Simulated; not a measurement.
**InSe/InSe (GaSe type bilayer): the gap up the ladder of methods**

Aim: the gap of InSe/InSe (GaSe type bilayer) at several levels of theory on one structure, with the time that each takes.

Calculated with an electronic-structure code; density functionals, hybrids and G0W0, plane waves, PAW.

## (1) Starting point

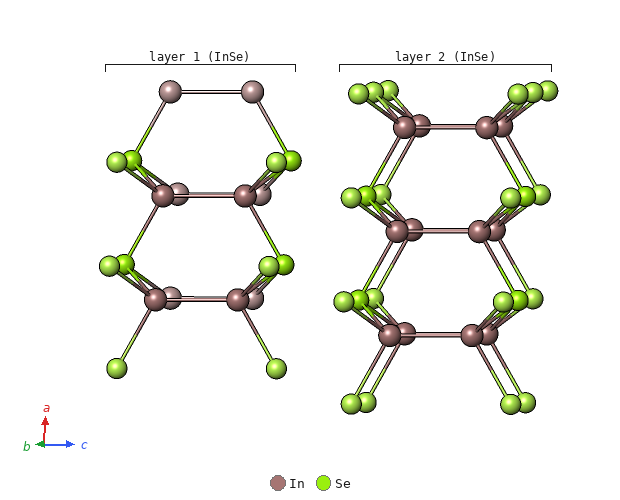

The starting structure, seen from the side, with the c axis across the page (indium brown, selenium green). 2×1×1 cells are drawn. Some periodic images of atoms are drawn too.

The cell holds 8 atoms: 4 In and 4 Se. Cell: a = 3.957 Å, b = 3.957 Å, c = 50.100 Å, α = 90.0°, β = 90.0°, γ = 120.0°. It derives from In1Se1. Regions: layer 1 (InSe), 4 atoms (2 In and 2 Se); layer 2 (InSe), 4 atoms (2 In and 2 Se). Vacuum lies along c.

The structure was relaxed with PBEsol-D3(BJ). At the settings of the band run the largest force is still 0.06 eV/Å. The runs that relaxed it are not among those shown. The Coulomb interaction is cut off across the vacuum.

The logs state that the PAW files were generated under PBE.

## (2) PBEsol on the 6×6×1 mesh

Levels along a band path and on the mesh show where this functional puts the band edges.

This step: DFT, PBEsol, plane waves, PAW; PAW set soft_1.

File input.yaml:

```yaml
crystal:
  lattice:
    - [3.9571660273, 0.0, 0.0]
    - [-1.9785830136, 3.4270063066, 0.0]
    - [0.0, 0.0, 50.1]
  atoms:
    - { symbol: In, position: [0.3333333333, 0.6666666667, 0.4467282312] }
    - { symbol: In, position: [0.3333333333, 0.6666666667, 0.3917902105] }
    - { symbol: Se, position: [0.6666666667, 0.3333333333, 0.4725205434] }
    - { symbol: Se, position: [0.6666666667, 0.3333333333, 0.3659201593] }
    - { symbol: In, position: [0.0, 0.0, 0.6082083365] }
    - { symbol: In, position: [0.0, 0.0, 0.5532742496] }
    - { symbol: Se, position: [0.3333333333, 0.6666666667, 0.6340798407] }
    - { symbol: Se, position: [0.3333333333, 0.6666666667, 0.5275149066] }
  periodic: [true, true, false]
kpoints:
  mp_grid: { grid: [6, 6, 1] }
  band_path:
    path:
      - [0, 0, 0]
      - [0.5, 0, 0]
      - [0.3333333333333, 0.3333333333333, 0]
      - [0, 0, 0]
    npoints: 10
hamiltonian:
  xc: pbesol
  pseudopotentials: { kind: paw, paw: { folder: soft_1 }, xc_functional: pbe }
scf:
  occupations: { method: fermi_dirac, width: 0.02 }
  n_extra_bands: 6
output:
  eigenvalues: true
  forces: true
  stress: true
  write_density: true
  write_potential: true
  elf: true
  volumetric_format: npy
```

Command:

```bash
> dft run input.yaml --threads 2 --pin off --max-ram 92160MiB --backend cuda --events-out ev --progress --plain --runs-dir out --devices 1 --max-vram 13GiB
```

Numbers of over 12 decimals in the logs are rounded to 6 here.

The log of the run:

```text
scf.n_extra_bands = 6 over 58 filled bands (N_el = 116.0): the run solves 64 bands
GPUs: using 1 of 1 available (devices: 1).
Engine: dft, x86_64-unknown-linux-gnu
Pseudopotentials: kind: paw
Pseudopotential: In, paw, valence charge 13, recommended cutoff 420 eV (normal), soft_1/In.paw
Pseudopotential: Se, paw, valence charge 16, recommended cutoff 420 eV (normal), soft_1/Se.paw
Functional definition: PBEsol
  exchange = pbesol_x
  correlation = pbesol_c
device memory: the entry about to start is reckoned to put 4.8 GiB on a device that reports 36.4 GiB free (of which the cap on the GPU budget leaves the run 13.0 GiB)
GPU FFT provider: cuFFT
GPU libraries: cuBLAS 13.8.2, cuFFT 12.4.0, cuSOLVER 12.3.4
Crystal: 8 atoms, lattice volume = 679.418 Å³
Basis set: ecut = 420 eV, 13463 PW (Γ), exchange–correlation on 54×54×720 points (8 copies of the dense FFT grid, shifted against one another)
Bands: 64, of which v1, the nominal top of the filled ones, is band 58 counted from 1 (57 counted from 0)
Symmetry: 6 space group operations
Space group: P3m1 (ITA 156), of the structure as read, at distance tolerance 8.8e-5 Å
k-points: 7 of 36 (time reversal used)
Non-local potential: In, projectors of the file, l = 0: 2, l = 1: 2, l = 2: 2, l = 3: 1
Non-local potential: Se, projectors of the file, l = 0: 2, l = 1: 2, l = 2: 3, l = 3: 1
PAW form: soft (Blöchl's): semilocal exchange-correlation on the pseudo side does not see the compensation charge
PAW frozen core: In, regenerated for the run's functional, and the local potential with it (the file was generated under x = pbe(κ = 0.804, μ = 0.219515), c = pbe(β = 0.066725))
PAW frozen core: Se, regenerated for the run's functional, and the local potential with it (the file was generated under x = pbe(κ = 0.804, μ = 0.219515), c = pbe(β = 0.066725))
PAW one-centre angular grid: In, 590 points (default); XC on 64 Gauss nodes
PAW one-centre angular grid: Se, 590 points (default); XC on 64 Gauss nodes
Initial density: superposition of atomic densities (neutral atoms: chi_scale 0, normalization atom)
Initial wavefunctions: pseudopotential atomic-orbital guess
GPU buffer pool allocated for 262440 grid points (all kernels)
GPU transforms: local potential and band sums: pruned to the plane-wave sphere, on 25×27×360
Functional: x = pbesol(κ = 0.804, μ = 0.123457), c = pbesol(β = 0.046)
iter 1 solved again at ethr=2.93e-3 eV; its pass at ethr=3.10e-3 eV (dr2=3.40e0 eV) is discarded
SCF iter   1: F=—  HF=-43803.414482 eV  |F-HF|=—  |Δ(HF+E_count)|=         —  Δρ=1.68e-2  dr2=3.42e0  ethr=2.93e-3  ⟨swp⟩=1.0  Hψ=2794  notcnv=0
preconditioner: auto → Resta (q_TF=auto, 2.032 Å⁻¹)  ε∞=2.0  [insulator: Δε(μ)=1.318 eV  Ē_g=12.469 eV  σ=0.020 eV  W_gap=1.00  n_scr=110 (ndim 8)  ℏωp=12.4 eV  f_vac=0.661  D(μ)=0.00/eV (n_scr^D=0)  ε∞_Penn≈2.0  vacuum switching on, ρ_ref=1.1e-2 e/Å³]
SCF iter   2: F=—  HF=-43802.614844 eV  |F-HF|=—  |Δ(HF+E_count)|=   8.00e-1  Δρ=8.34e-3  dr2=7.38e-1  ethr=2.93e-3  ⟨swp⟩=5.0  Hψ=911  notcnv=0
SCF iter   3: F=—  HF=-43802.521728 eV  |F-HF|=—  |Δ(HF+E_count)|=   9.31e-2  Δρ=4.38e-3  dr2=1.88e-1  ethr=6.37e-4  ⟨swp⟩=4.3  Hψ=956  notcnv=0  defer=14
SCF iter   4: F=—  HF=-43802.498273 eV  |F-HF|=—  |Δ(HF+E_count)|=   2.35e-2  Δρ=1.19e-3  dr2=1.71e-2  ethr=1.62e-4  ⟨swp⟩=3.1  Hψ=706  notcnv=0  defer=14
SCF iter   5: F=—  HF=-43802.502514 eV  |F-HF|=—  |Δ(HF+E_count)|=   4.24e-3  Δρ=6.61e-4  dr2=4.31e-2  ethr=1.48e-5  ⟨swp⟩=3.1  Hψ=788  notcnv=0  defer=14
SCF iter   6: F=—  HF=-43802.498235 eV  |F-HF|=—  |Δ(HF+E_count)|=   4.28e-3  Δρ=1.96e-4  dr2=6.11e-4  ethr=1.48e-5  ⟨swp⟩=2.9  Hψ=596  notcnv=0  defer=13
SCF iter   7: F=—  HF=-43802.498520 eV  |F-HF|=—  |Δ(HF+E_count)|=   2.85e-4  Δρ=1.41e-4  dr2=1.71e-3  ethr=5.26e-7  ⟨swp⟩=3.6  Hψ=897  notcnv=0  defer=13
SCF iter   8: F=—  HF=-43802.498467 eV  |F-HF|=—  |Δ(HF+E_count)|=   5.31e-5  Δρ=6.36e-5  dr2=8.03e-5  ethr=5.26e-7  ⟨swp⟩=2.3  Hψ=554  notcnv=0  defer=14
SCF iter   9: F=—  HF=-43802.498699 eV  |F-HF|=—  |Δ(HF+E_count)|=   2.32e-4  Δρ=1.67e-5  dr2=3.49e-6  ethr=6.92e-8  ⟨swp⟩=2.9  Hψ=750  notcnv=0  defer=14
SCF iter  10: F=—  HF=-43802.498700 eV  |F-HF|=—  |Δ(HF+E_count)|=   1.38e-6  Δρ=7.84e-6  dr2=6.65e-7  ethr=3.01e-9  ⟨swp⟩=3.1  Hψ=908  notcnv=0  defer=14
SCF iter  11: F=-43802.498700 eV  HF=-43802.498700 eV  |F-HF|=4.09e-8  |Δ(HF+E_count)|=   4.24e-8  Δρ=2.33e-6  dr2=7.90e-8  ethr=8.62e-11  ⟨swp⟩=22.0  Hψ=5036  notcnv=0
SCF 1 converged in 11 iterations: F = -43802.498700 eV  dr2 = 7.90e-8
[...]
device memory: the entry about to start is reckoned to put 3.4 GiB on a device that reports 37.0 GiB free (of which the cap on the GPU budget leaves the run 13.0 GiB)
NSCF: frozen V_eff on 31 k-points
SCF converged after 11 iterations
Free energy (F): -43802.498700 eV
Harris-Foulkes:  -43802.498700 eV  (|F-HF|=4.09e-8)
Internal energy: -43802.498700 eV  (E = F + TS)
E sigma→0 (E₀):  -43802.498700 eV
Fermi energy:    -5.037600 eV
--- Per-component energies (eV) ---
  E_band       = -3277.566773
  E_kinetic    = 1320.146371
  E_local      = -662065.192392  (includes V_loc(G=0)·N_el)
  E_nonlocal   = -96.647795
  E_hartree    = 330075.582162
  E_xc         = -904.812319
  E_vxc        = -719.485412  (∫ρ·V_xc dr)
  E_paw        = -24898.023666  (= ΣΔE_a)
  E_vpaw       = -1867.575588  (= ΣTr[D̂ρ^β])
  E_aug_tail   = -0.000910  (compensation charges beyond the density's cutoff)
  E_ewald      = 312761.472427
  E_core_change = 4.977421  (= ΣΔE_core)
  E_smearing   = -0.000000  (= −TS)
  E_closure    = -0.000000  (closes the sum)
  Σ components = -43802.498700   (vs F -43802.498700, Δ=0.00e0)
--- Forces (eV/Å), atoms counted from 1 ---
  atom   1  In    -0.00000000    -0.00000000    -0.03329192
  atom   2  In    -0.00000000    -0.00000000    -0.05280456
  atom   3  Se    -0.00000000    -0.00000000    -0.00130104
  atom   4  Se    -0.00000000    -0.00000000    -0.06287816
  atom   5  In    -0.00000000    -0.00000000     0.05245946
  atom   6  In    -0.00000000    -0.00000000     0.03057682
  atom   7  Se     0.00000000     0.00000000     0.06278919
  atom   8  Se     0.00000000     0.00000000     0.00445149
  max |Σ_I F_I| component: 1.29e-6 eV/Å
--- 2D stress c σ (N/m, compression-positive) ---
        2.421981       0.000000       0.000000
        0.000000       2.421981       0.000000
        0.000000       0.000000       0.000000
  P = ½ c Tr σ = 2.4220 N/m
--- Band table (eV; the first three rows and the last of 7) ---
  k-point 0: bands = [... 54 lower, -6.3408, -6.2690, -6.2690, -5.6995, -4.4682, -3.6735, -3.0620, -2.9439, ... 2 higher]
  k-point 1: bands = [... 54 lower, -6.6505, -6.5259, -6.2196, -5.6430, -3.3847, -3.1227, -2.4537, -2.3441, ... 2 higher]
  k-point 2: bands = [... 54 lower, -7.1688, -6.9996, -6.4937, -6.2923, -3.7211, -3.4769, -3.2799, -3.0241, ... 2 higher]
  k-point 6: bands = [... 54 lower, -7.4943, -7.3386, -7.1525, -6.9216, -3.6495, -3.5264, -2.7707, -2.7268, ... 2 higher]
```

The job ended after 16 s (1 × NVIDIA H100 80GB HBM3 (shared by 6 runs) with 2 threads of AMD EPYC 7R13 (Zen 3), shared host; peak memory 1.3 GiB).

In the SCF lines HF is the Harris–Foulkes energy and dr2 the Hartree energy of the density residual, in eV; the loop may stop once dr2 is under the threshold and the program's other checks hold. Hψ counts applications of the Hamiltonian.

Numbers from this step:

```
filled bands                    : 58
gap                             : 1.125 eV
valence top at                  : k = (0.067, 0.067, 0.000)
conduction bottom at            : Γ
least direct gap                : 1.231 eV
cell height                     : 50.10 Å
thickness between outer atoms   : 13.43 Å
ionisation potential (top face) : 5.599 eV
electron affinity (top face)    : 4.475 eV
```

Over mesh and path the gap is 1.125 eV, from k = (0.067, 0.067, 0.000) to k = Γ. The least direct gap found is 1.231 eV, at k = Γ. On the 6×6×1 mesh alone the same run gives 1.175 eV, so that mesh misses an edge of PBEsol: 1.175 − 1.125 = +0.050 eV.

## (3) PBEsol+SOC on the 6×6×1 mesh

This run has two-component orbitals with spin-orbit coupling.

This step: DFT, PBEsol with spin-orbit coupling, plane waves, PAW; PAW set soft_1.

input.yaml, the sections that differ from step 2:

```yaml
kpoints:
  mp_grid: { grid: [6, 6, 1] }
  band_path:
    path:
      - [0.0, 0.0, 0.0]
      - [0.5, 0.0, 0.0]
      - [0.3333333333, 0.3333333333, 0.0]
      - [0.0666666667, 0.0666666667, 0.0]
    npoints: 1
hamiltonian:
  xc: pbesol
  pseudopotentials: { kind: paw_fr, paw: { folder: soft_1 }, xc_functional: pbe }
scf:
  occupations: { method: fermi_dirac, width: 0.02 }
  n_extra_bands: 12
magnetization:
  noncollinear: true
  spin_orbit: true
# crystal, output: as in step 2
```

The log of the run:

```text
[...]
GPUs: using 1 of 1 available (devices: 1).
[...]
non-collinear run that drives no moment, with spin-orbit: no starting moment large enough to seed its density (crystal.atoms[].spin), no starting occupations that ask for one, no magnetisation constraint and no magnetic field, so the semilocal B_xc is pinned to zero
[...]
GPU FFT provider: cuFFT
GPU libraries: cuBLAS 13.8.2, cuFFT 12.4.0, cuSOLVER 12.3.4
Crystal: 8 atoms, lattice volume = 679.418 Å³
Basis set: ecut = 420 eV, 13463 PW (Γ), exchange–correlation on 54×54×720 points (8 copies of the dense FFT grid, shifted against one another)
Bands: 128, of which v1, the nominal top of the filled ones, is band 116 counted from 1 (115 counted from 0)
Symmetry: 6 space group operations + 6 with time reversal
[...]
k-points: 7 of 36 (time reversal used)
[...]
atom   4  Se     0.00000000    -0.00000000    -0.05865466
  atom   5  In    -0.00000000    -0.00000000     0.04673464
  atom   6  In    -0.00000000    -0.00000000     0.03577182
  atom   7  Se     0.00000000     0.00000000     0.05877290
  atom   8  Se     0.00000000     0.00000000     0.00895892
  max |Σ_I F_I| component: 1.24e-5 eV/Å
--- 2D stress c σ (N/m, compression-positive) ---
        2.366347       0.000000       0.000000
       -0.000000       2.366347       0.000000
        0.000000       0.000000       0.000000
  P = ½ c Tr σ = 2.3663 N/m
--- Band table (eV; the first three rows and the last of 7) ---
  k-point 0: bands = [... 112 lower, -6.1185, -6.1185, -5.6507, -5.6507, -4.4584, -4.4584, -3.6673, -3.6673, ... 8 higher]
  k-point 1: bands = [... 112 lower, -6.1838, -6.1826, -5.6251, -5.6184, -3.3765, -3.3758, -3.1200, -3.1138, ... 8 higher]
  k-point 2: bands = [... 112 lower, -6.4782, -6.4670, -6.2774, -6.2691, -3.7222, -3.7154, -3.4731, -3.4691, ... 8 higher]
  k-point 6: bands = [... 112 lower, -7.1973, -7.1021, -6.9482, -6.8918, -3.6604, -3.6263, -3.5264, -3.5121, ... 8 higher]
[key lines of the parts left out:]
SCF converged after 12 iterations
Magnetization: |M| = 0.0000 μB,  M = (+0.0000, +0.0000, +0.0000) μB
Free energy (F): -43810.634669 eV
Fermi energy:    -5.021634 eV
```

Wall time 15 s (1 × NVIDIA H100 80GB HBM3 (shared by 6 runs) with 2 threads); peak memory 1.8 GiB; 14 s of CPU time.

Numbers from this step:

- gap: 1.105 eV
- valence top at: k = (0.067, 0.067, 0.000)
- conduction bottom at: Γ
- least direct gap: 1.192 eV
- cell height: 50.10 Å
- thickness between outer atoms: 13.43 Å
- ionisation potential (top face): 5.570 eV
- electron affinity (top face): 4.465 eV

Over mesh and listed points the gap is 1.105 eV, from k = (0.067, 0.067, 0.000) to k = Γ. The least direct gap found is 1.192 eV, at k = Γ. On the 6×6×1 mesh alone the same run gives 1.160 eV, so that mesh misses an edge of PBEsol+SOC: 1.160 − 1.105 = +0.055 eV. PBEsol+SOC against PBEsol: 1.105 − 1.125 = −0.020 eV, with the same mesh, set of files (read in its fully relativistic form for the spin-orbit run) and cutoff, and both edges at the same k points. The spin-orbit run sees mesh and listed points alone, so its gap is an upper bound: the coupling can move an edge off these points, the more so as this crystal has no centre of inversion, and the change over the zone, its sign included where it is small, is not known. The program's warnings for this run: xc potential rough in thin density.

## (4) HSE06 on the 6×6×1 mesh

HSE06 mixes in a quarter of exact exchange at short range.

This step: DFT, HSE06, plane waves, PAW; PAW set soft_1.

Changes to input.yaml since step 3:

```diff
@@ -25,17 +25,8 @@
 hamiltonian:
-  xc: pbesol
-  pseudopotentials: { kind: paw_fr, paw: { folder: soft_1 }, xc_functional: pbe }
+  xc: hse06
+  pseudopotentials: { kind: paw, paw: { folder: soft_1 } }
 scf:
-  occupations: { method: fermi_dirac, width: 0.02 }
-  n_extra_bands: 12
-magnetization:
-  noncollinear: true
-  spin_orbit: true
+  occupations: { method: fixed }
+  n_extra_bands: 6
 output:
   eigenvalues: true
-  forces: true
-  stress: true
-  write_density: true
-  write_potential: true
-  elf: true
-  volumetric_format: npy
```

The log of the run:

```text
[...]
GPUs: using 1 of 1 available (devices: 1).
[...]
davidson cushion auto → on  (no smearing: the cushion is to keep the highest requested band from converging to the state above it; pin scf.eigensolver.cushion to override)
[...]
GPU FFT provider: cuFFT
GPU libraries: cuBLAS 13.8.2, cuFFT 12.4.0, cuSOLVER 12.3.4
Crystal: 8 atoms, lattice volume = 679.418 Å³
Basis set: ecut = 420 eV, 13463 PW (Γ)
[...]
k-point 0: bands = [... 54 lower, -6.9341, -6.8601, -6.8601, -6.1408, -4.1125, -3.3480, -2.6375, -2.5236, ... 2 higher]
  k-point 1: bands = [... 54 lower, -7.2667, -7.1378, -6.7523, -6.1359, -3.0125, -2.7490, -2.0978, -1.9638, ... 2 higher]
  k-point 2: bands = [... 54 lower, -7.8287, -7.6512, -7.0321, -6.8233, -3.4919, -3.1789, -2.9558, -2.6492, ... 2 higher]
  k-point 6: bands = [... 54 lower, -8.1857, -8.0290, -7.7248, -7.5067, -3.4976, -3.3897, -2.3638, -2.3236, ... 2 higher]
  the weakly bound empty levels are not read free of the cell's end (exact_exchange)
[key lines of the parts left out:]
Free energy (F): -44294.045786 eV
Fermi energy:    -6.135918 eV
```

Elapsed: 100 s, on 1 × NVIDIA H100 80GB HBM3 (shared by 6 runs) with 2 threads; peak memory 2.5 GiB.

Numbers from this step:

```
gap                             : 1.960 eV
valence top at                  : k = (0.067, 0.067, 0.000)
conduction bottom at            : Γ
least direct gap                : 2.028 eV
ionisation potential (top face) : 6.079 eV
electron affinity (top face)    : 4.119 eV
exact-exchange fraction         : 0.25
```

Over mesh and listed points the gap is 1.960 eV, from k = (0.067, 0.067, 0.000) to k = Γ. The least direct gap found is 2.028 eV, at k = Γ. On the 6×6×1 mesh alone the same run gives 2.023 eV, so that mesh misses an edge of HSE06: 2.023 − 1.960 = +0.063 eV. HSE06 against PBEsol: 1.960 − 1.125 = +0.835 eV, with the same mesh, files and cutoff, and both edges at the same k points.

(Continued in part 2 of 2.)

[Paths, hosts, dates, memory and timing lines, banners, echoed tables and standing remarks are left out of the program output.]

[Logs are printed without paths, hosts, clocks, repeated set-up lines and the standing remarks that a program may print on its own settings, such as how far it seeks lower states.]

[Runs of the session that timed out or met a known fault of the program may be left out.]

[Cells called generated may have been cut or substituted from an entry of the Crystallography Open Database or the Materials Project.]

[Hosts, paths, dates, database ids (printed as entryN), source tags and the programs' standing remarks are cut or masked in the printed files.]
